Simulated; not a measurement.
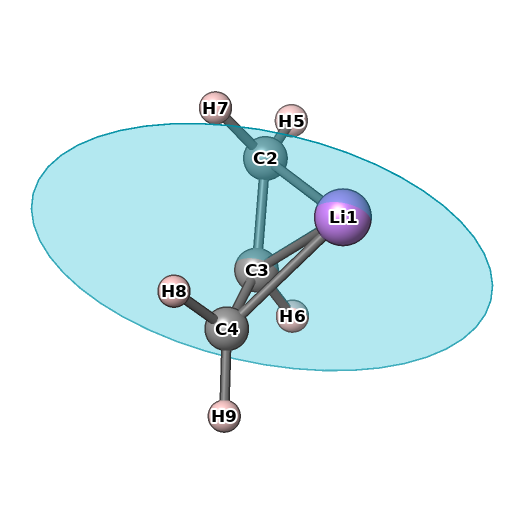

A disc through the centre of mass is drawn in. Depth is shown by fading: the farther an atom, the more it takes the colour of the background. The computed structure is the end point of a PBE-D4/def2-SVP optimisation. No frequency run is at hand to confirm it as a minimum.

### Is the plane of the disc a mirror plane of the structure?

Yes. The reflection leaves Li1, C3, H6 in place and moves C2 ↔ C4; H5 ↔ H9; H7 ↔ H8. The point group is Cs.

Run time: the calculation behind this (9 atoms in its input) took 29 s of wall time on 2 threads of Intel Xeon Platinum 8259CL. The host was shared, and the program was a development build.
